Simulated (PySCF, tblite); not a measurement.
**CH11FGeSi3: geometry, infrared bands and NMR shifts**

Aim: predict the infrared bands and NMR shifts of CH11FGeSi3 (`F[CH2][GeH2][SiH2][SiH2][SiH3]`).

The runs use tblite 0.8.0 and PySCF 2.14.0, with density-fitted response routines of our own; the level of theory stands in each step. All values are computed, except where a source is named. Atoms are numbered from 0 throughout.

## (1) The molecule as given

17 atoms, charge 0, multiplicity 1; geometry from: force field or distance geometry start.

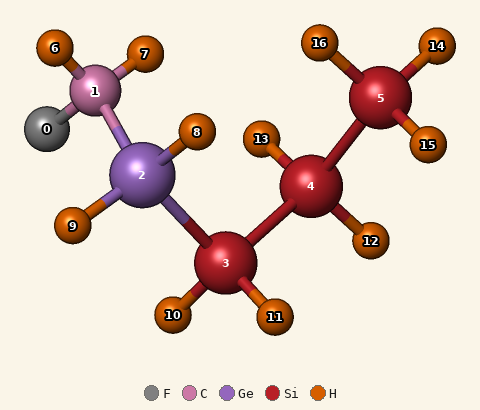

As it starts; fluorine grey, carbon pink, germanium purple, silicon red, hydrogen orange, atoms numbered.

## (2) Relaxing the molecule with GFN2-xTB

The job: settings as JSON, then the geometry in Å.

```
{"job": {"kind": "relax", "xc": "GFN2-xTB", "basis": "xTB"}, "charge": 0, "multiplicity": 1}
F      2.914400     0.110100     1.137000
C      2.176200     1.002900     0.354100
Ge     1.483000     0.067600    -1.188100
Si     0.108300    -1.646900    -0.490700
Si    -1.326000    -0.860400     1.037900
Si    -2.390300     0.903100     0.161400
H      2.840900     1.829700     0.028500
H      1.347100     1.414100     0.964800
H      0.642600     1.061700    -2.035900
H      2.633900    -0.497600    -2.037900
H      0.924000    -2.713400     0.128200
H     -0.636000    -2.199200    -1.628700
H     -2.302400    -1.900000     1.399300
H     -0.577200    -0.436500     2.223600
H     -3.340700     1.445700     1.151300
H     -3.107700     0.490200    -1.036800
H     -1.397300     1.941000    -0.177800
```

Run with:

```bash
> OMP_NUM_THREADS=1 python probes_run.py task.json out
```

This one command runs all jobs of the session in turn.

What it wrote:

```text
step      E/eV     max force
  0    -531.91889    1.511
  1    -532.01961    0.796
  2    -532.08620    0.576
  3    -532.12413    0.564
  4    -532.17839    0.611
  5    -532.21146    0.594
  6    -532.24177    0.503
  7    -532.26532    0.480
  8    -532.28264    0.306
  9    -532.29343    0.280
 10    -532.29998    0.246
 11    -532.30514    0.227
 12    -532.31002    0.177
 13    -532.31353    0.107
 14    -532.31539    0.093
 15    -532.31627    0.079
 16    -532.31685    0.062
 17    -532.31742    0.067
 18    -532.31799    0.052
 19    -532.31850    0.050
 20    -532.31889    0.045
 21    -532.31923    0.059
 22    -532.31959    0.060
 23    -532.32001    0.060
 24    -532.32041    0.056
 25    -532.32068    0.033
 26    -532.32086    0.032
 27    -532.32101    0.032
 28    -532.32119    0.041
 29    -532.32142    0.046
 30    -532.32170    0.047
 31    -532.32206    0.057
 32    -532.32259    0.069
 33    -532.32332    0.084
 34    -532.32417    0.084
 35    -532.32497    0.067
 36    -532.32562    0.050
 37    -532.32622    0.056
 38    -532.32685    0.066
 39    -532.32756    0.088
 40    -532.32839    0.097
 41    -532.32929    0.084
 42    -532.33010    0.066
 43    -532.33068    0.052
 44    -532.33106    0.036
 45    -532.33135    0.032
 46    -532.33153    0.044
 47    -532.33182    0.051
 48    -532.33198    0.038
 49    -532.33230    0.037
 50    -532.33248    0.050
 51    -532.33287    0.054
 52    -532.33308    0.034
 53    -532.33327    0.031
 54    -532.33345    0.033
 55    -532.33369    0.052
 56    -532.33392    0.045
 57    -532.33408    0.034
 58    -532.33421    0.038
 59    -532.33438    0.047
 60    -532.33466    0.075
 61    -532.33503    0.083
 62    -532.33536    0.058
 63    -532.33539    0.077
 64    -532.33561    0.029
 65    -532.33568    0.025
 66    -532.33605    0.027
 67    -532.33624    0.031
 68    -532.33644    0.027
 69    -532.33652    0.026
 70    -532.33658    0.024
 71    -532.33666    0.020
 72    -532.33675    0.024
 73    -532.33684    0.026
 74    -532.33692    0.030
 75    -532.33702    0.028
 76    -532.33715    0.034
 77    -532.33730    0.034
 78    -532.33741    0.019
 79    -532.33746    0.018
 80    -532.33752    0.021
 81    -532.33761    0.038
 82    -532.33776    0.047
 83    -532.33793    0.036
 84    -532.33804    0.020
 85    -532.33810    0.022
 86    -532.33816    0.030
 87    -532.33827    0.038
 88    -532.33863    0.051
 89    -532.33903    0.049
 90    -532.33931    0.036
 91    -532.33944    0.036
 92    -532.33954    0.034
 93    -532.33971    0.041
 94    -532.33999    0.068
 95    -532.34053    0.087
 96    -532.34108    0.064
 97    -532.34140    0.066
 98    -532.34163    0.031
 99    -532.34171    0.022
100    -532.34188    0.026
101    -532.34209    0.027
102    -532.34230    0.023
103    -532.34243    0.016
104    -532.34250    0.018
105    -532.34256    0.017
106    -532.34262    0.023
107    -532.34268    0.019
108    -532.34277    0.023
109    -532.34289    0.022
110    -532.34302    0.022
111    -532.34313    0.021
112    -532.34319    0.014
113    -532.34322    0.014
114    -532.34326    0.015
115    -532.34333    0.018
116    -532.34343    0.040
117    -532.34354    0.032
118    -532.34366    0.022
119    -532.34374    0.016
120    -532.34378    0.015
121    -532.34385    0.018
122    -532.34390    0.022
123    -532.34398    0.021
124    -532.34408    0.019
125    -532.34419    0.020
126    -532.34427    0.019
127    -532.34431    0.027
128    -532.34437    0.023
129    -532.34442    0.020
130    -532.34450    0.020
131    -532.34454    0.018
132    -532.34460    0.014
133    -532.34463    0.012
134    -532.34466    0.012
135    -532.34467    0.010
136    -532.34469    0.009
```

The steps of the relaxation: (not every step is listed)

```
step  energy from step 0 (eV)  largest force (eV/Å)
   0                   0.0000                1.5113
   1                  -0.1007                0.7962
   2                  -0.1673                0.5757
   3                  -0.2052                0.5639
   4                  -0.2595                0.6110
   5                  -0.2926                0.5941
   6                  -0.3229                0.5025
   7                  -0.3464                0.4800
   8                  -0.3637                0.3057
  20                  -0.4000                0.0448
  32                  -0.4037                0.0695
  44                  -0.4122                0.0359
  56                  -0.4150                0.0448
  68                  -0.4176                0.0266
  80                  -0.4186                0.0212
  92                  -0.4207                0.0336
 104                  -0.4236                0.0176
 116                  -0.4245                0.0395
 128                  -0.4255                0.0232
 131                  -0.4257                0.0175
 132                  -0.4257                0.0142
 133                  -0.4257                0.0124
 134                  -0.4258                0.0120
 135                  -0.4258                0.0104
 136                  -0.4258                0.0091
```

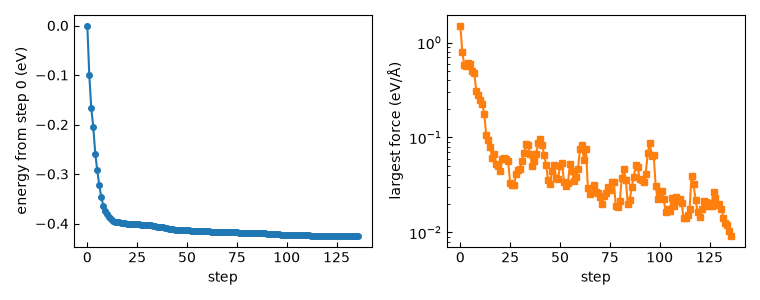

Energy and force, step by step.

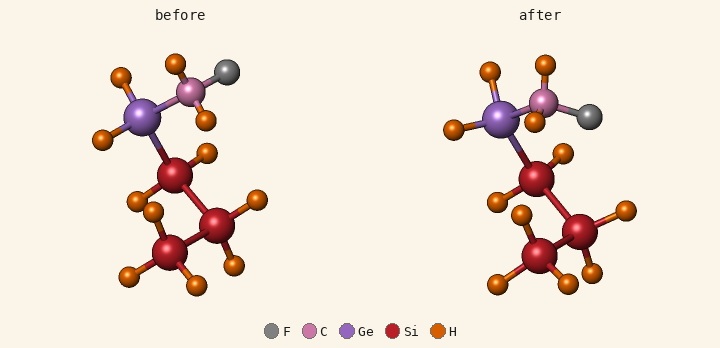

The geometry before (left) and after (right).

Close pairs (by a distance rule), those that changed most:

```
   bond  before (Å)  after (Å)  change (Å)
Si3–Si4       2.239      2.330      +0.092
Si4–Si5       2.239      2.322      +0.084
 C1–Ge2       1.932      2.003      +0.071
Ge2–Si3       2.306      2.358      +0.053
 Ge2–H8       1.553      1.516      -0.037
 Ge2–H9       1.538      1.517      -0.021
  C1–H6       1.110      1.091      -0.019
  C1–H7       1.109      1.092      -0.017
```

The final coordinates are the input of the step that follows.

## (3) Harmonic vibrations with GFN2-xTB

The job: settings as JSON, then the geometry in Å.

```
{"job": {"kind": "ir", "xc": "GFN2-xTB", "basis": "xTB"}, "charge": 0, "multiplicity": 1}
F      1.744097     0.535416     1.381882
C      1.971817     1.190003     0.177108
Ge     1.580605    -0.096866    -1.307622
Si     0.174419    -1.816880    -0.516856
Si    -1.336212    -0.998423     1.057726
Si    -2.334011     1.001891     0.428705
H      3.005085     1.538178     0.206187
H      1.311553     2.059333     0.176540
H      1.086620     0.799888    -2.425676
H      2.948582    -0.487274    -1.834245
H      1.068962    -2.891651    -0.069095
H     -0.495199    -2.366263    -1.705417
H     -2.364961    -2.029596     1.286673
H     -0.672799    -0.874834     2.361695
H     -3.153375     1.617624     1.473870
H     -3.204052     0.825017    -0.738653
H     -1.338130     2.006468     0.037268
```

What it wrote:

```text
mode    cm-1     km/mol
  1     -50.8      0.05
  2     -24.7      4.49
  3      16.6      0.06
  4      64.7      2.92
  5      69.8      0.41
  6      80.2      0.71
  7     129.6      2.72
  8     249.2      9.87
  9     272.1     33.17
 10     314.3     22.08
 11     334.2      7.29
 12     355.5     13.29
 13     398.8     24.87
 14     437.4      2.76
 15     450.6      7.75
 16     485.0      8.10
 17     526.5      8.06
 18     541.6     16.68
 19     561.8    244.97
 20     568.9    593.76
 21     582.0      1.87
 22     644.0    377.75
 23     674.8    199.25
 24     760.2     79.21
 25     781.4    545.68
 26     806.8    167.48
 27     818.6    149.31
 28     818.7    175.95
 29     837.1    163.70
 30     882.7    244.62
 31     987.2     46.30
 32    1188.8     17.63
 33    1244.7     11.17
 34    1437.8      2.08
 35    1847.9    457.31
 36    1919.6    559.53
 37    2142.1    238.22
 38    2172.2    163.45
 39    2195.9    184.14
 40    2199.6    194.75
 41    2211.5    421.21
 42    2228.0    480.02
 43    2248.3    288.11
 44    2953.6     36.11
 45    2965.0     28.76
```

The strongest bands and the atoms that carry them (share of the mass-weighted mode):

```
cm⁻¹  km/mol                         atoms
 569   593.8            H12 31 %, H11 30 %
 644   377.8  H13 24 %, H11 22 %, H12 19 %
 781   545.7  H14 28 %, H15 26 %, H16 24 %
1848   457.3              H9 56 %, H8 42 %
1920   559.5              H8 56 %, H9 42 %
2212   421.2                      H16 92 %
2228   480.0                      H15 84 %
2248   288.1                      H14 96 %
```

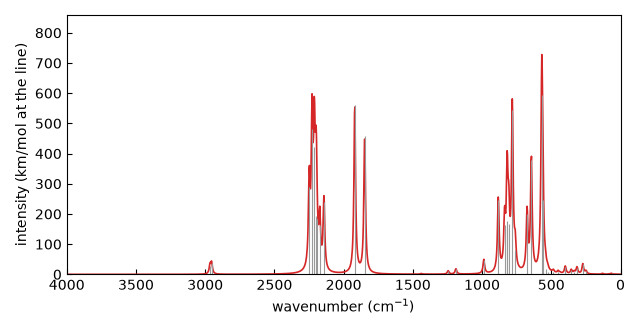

The infrared spectrum from these modes, unscaled. Lines are broadened to a width of 14 cm⁻¹ (Lorentzian).

## (4) Shielding tensors: PBE0/pcSseg-1

Same as in step 3 but for these lines:

```diff
@@ -1,2 +1,2 @@
-{"job": {"kind": "ir", "xc": "GFN2-xTB", "basis": "xTB"}, "charge": 0, "multiplicity": 1}
+{"job": {"kind": "nmr", "xc": "PBE0", "basis": "pcSseg-1"}, "charge": 0, "multiplicity": 1}
 F      1.744097     0.535416     1.381882
```

Method: GIAO PBE0/pcSseg-1 NMR shielding, non-relativistic, gas phase.

What it wrote:

```text
coarse grid: 64328 points
cycle   1  E = -3088.9145153261  dE = -6.516e-01  |g| = 9.190e-01  |ddm| = 3.657e+00
cycle   2  E = -3088.8775565795  dE =  3.696e-02  |g| = 9.996e-01  |ddm| = 9.610e-01
cycle   3  E = -3088.9764918447  dE = -9.894e-02  |g| = 1.391e-01  |ddm| = 6.479e-01
cycle   4  E = -3088.9790963049  dE = -2.604e-03  |g| = 5.039e-02  |ddm| = 1.022e-01
cycle   5  E = -3088.9794043717  dE = -3.081e-04  |g| = 6.598e-03  |ddm| = 3.033e-02
cycle   6  E = -3088.9794124944  dE = -8.123e-06  |g| = 1.526e-03  |ddm| = 8.334e-03
final grid: 130720 points
cycle   7  E = -3088.9793800767  dE =  1.052e-07  |g| = 1.796e-03  |ddm| = 4.592e-03
cycle   8  E = -3088.9793796826  dE =  3.941e-07  |g| = 2.304e-03  |ddm| = 4.338e-03
cycle   9  E = -3088.9793809911  dE = -1.309e-06  |g| = 1.838e-04  |ddm| = 2.171e-03
cycle  10  E = -3088.9793809973  dE = -6.223e-09  |g| = 3.258e-05  |ddm| = 2.184e-04
cycle  11  E = -3088.9793809975  dE = -1.623e-10  |g| = 4.101e-06  |ddm| = 2.200e-05
converged SCF energy = -3088.9793809975

GIAO shielding tensors (ppm)
atom      isotropic    diamagn.    paramagn.     s11        s22        s33       span
  0 F      453.236     478.220     -24.985    392.345    473.030    494.332    101.988
  1 C      105.031     245.305    -140.274     49.079     84.131    181.884    132.805
  2 Ge    1583.388    2757.756   -1174.367   1470.961   1572.790   1706.414    235.452
  3 Si     471.848     880.296    -408.449    456.603    471.428    487.512     30.908
  4 Si     472.488     880.482    -407.993    463.583    470.751    483.132     19.549
  5 Si     464.378     880.433    -416.055    453.055    461.703    478.376     25.321
  6 H       26.304      28.503      -2.199     21.149     26.453     31.311     10.162
  7 H       26.428      30.492      -4.064     22.342     26.116     30.827      8.485
  8 H       27.848      30.228      -2.380     21.643     22.614     39.285     17.642
  9 H       27.560      29.467      -1.907     20.782     22.030     39.869     19.087
 10 H       27.952      28.497      -0.545     23.550     25.469     34.837     11.286
 11 H       28.153      28.764      -0.611     24.325     25.534     34.601     10.276
 12 H       28.113      28.685      -0.572     23.989     25.459     34.891     10.902
 13 H       28.125      29.612      -1.488     24.401     26.339     33.634      9.233
 14 H       28.062      28.747      -0.685     24.453     25.091     34.642     10.189
 15 H       28.156      29.239      -1.082     24.706     25.937     33.827      9.121
 16 H       28.143      30.641      -2.498     23.711     28.396     32.321      8.610
```

Wall time 70 s (1 thread of Arm Neoverse N1, shared host); peak memory 1 GiB.

The references, computed at this level on geometries of the same kind, shield at (ppm): 1H TMS 31.72, 13C TMS 186.9, 29Si TMS 349.2, 19F CFCl3 170.9, 73Ge GeMe4 1331. Their shielding less the atom's gives the shift. The references are single molecules in the gas phase, so shifts against H2O, NH3, PH3, H3PO4 or CFCl3 are not on the usual liquid scales and can be off by tens of ppm. Atoms listed in one row are averaged.

```
        atoms                                environment  σ (ppm)  δ (ppm)
           C1                 sp3 CH2 bonded to F and Ge    105.0     81.9
       H6, H7  hydrogen on an sp3 CH2 bonded to F and Ge    26.37     5.35
       H8, H9    hydrogen on a germanium bonded to C, Si    27.70     4.01
     H10, H11     hydrogen on a silicon bonded to Ge, Si    28.05     3.66
     H12, H13       hydrogen on a silicon bonded to 2 Si    28.12     3.60
H14, H15, H16         hydrogen on a silicon bonded to Si    28.12     3.60
           F0                  fluorine on an sp3 carbon    453.2   -282.3
          Ge2             germanium bonded to C, Si, 2 H     1583     -252
          Si5                  silicon bonded to Si, 3 H    464.4   -115.2
          Si3              silicon bonded to Ge, Si, 2 H    471.8   -122.7
          Si4                silicon bonded to 2 Si, 2 H    472.5   -123.3
```

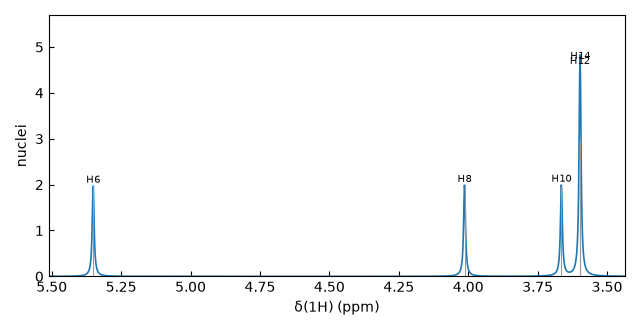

1H lines at the computed shifts, without couplings. Lines are broadened to a width of 0.01 ppm (Lorentzian).

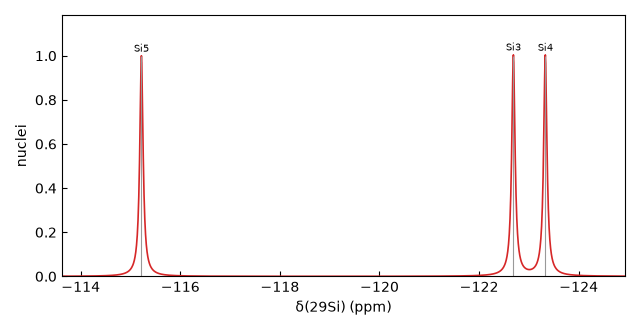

29Si lines at the computed shifts, without couplings. Lines are broadened to a width of 0.08 ppm (Lorentzian).

Charges from the same density, by scheme (e):

```
atoms  Mulliken    IAO  Hirshfeld  ESP fit
   F0     -0.35  -0.33      -0.12    -0.23
   C1     -0.08  -0.19      -0.06    -0.02
  Ge2     -0.05   0.33       0.22     0.18
  Si3      0.23   0.18       0.16     0.13
  Si4     -0.03   0.16       0.15     0.14
  Si5      0.22   0.30       0.22     0.18
```

IAO charges:

F0 -0.33; C1 -0.19; Ge2 0.33; Si3 0.18; Si4 0.16; Si5 0.30; H6 0.15; H7 0.15; H8 -0.08; H9 -0.07; H10 -0.07; H11 -0.08; H12 -0.08; H13 -0.07; H14 -0.09; H15 -0.10; H16 -0.10

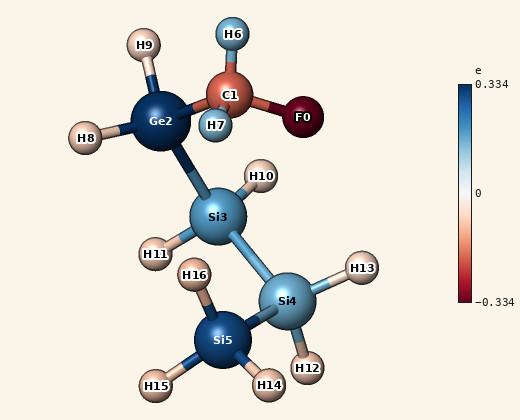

IAO charges, as colours on the atoms.

Mayer bond orders: F0–C1 0.83, C1–Ge2 0.91, Ge2–Si3 0.89, Si3–Si4 0.88, Si4–Si5 0.90.

## (5) What came out

| quantity | value |
| --- | --- |
| strongest single infrared mode (GFN2-xTB) | 569 cm⁻¹, 594 km/mol |
| zero-point energy (GFN2-xTB) | 62.1 kcal/mol |
| 13C shifts against TMS (PBE0/pcSseg-1) | 81.9 ppm |
| 1H shifts against TMS (PBE0/pcSseg-1, means over atoms taken as alike) | 5.35, 4.01, 3.66, 3.60, 3.60 ppm |
| 19F shifts against CFCl3 (PBE0/pcSseg-1) | -282.3 ppm |
| 73Ge shifts against GeMe4 (PBE0/pcSseg-1) | -252 ppm |
| 29Si shifts against TMS (PBE0/pcSseg-1) | -115.2, -122.7, -123.3 ppm |

**Reading.** Over 136 steps the energy fell by 0.426 eV; of the close pairs, Si3–Si4 changed most, 2.239 to 2.330 Å. The lowest mode is imaginary (51i cm⁻¹), so the xTB geometry is not a minimum. The strongest single mode, at 569 cm⁻¹, is spread over many atoms; the largest shares are those of H12, H11. GFN2-xTB is a fitted tight-binding method: band positions and strengths are rough. Its intensities can rank the bands wrongly. The most deshielded hydrogen is H6, H7 (mean) (hydrogen on an sp3 CH2 bonded to F and Ge), at 5.35 ppm: its carbon carries F, which withdraws density. At PBE0/pcSseg-1: The largest span, 235 ppm, is at Ge2, where the paramagnetic term is -1174 ppm. Spin-orbit coupling is left out, which matters for shieldings and couplings at and beside the heavy atoms.
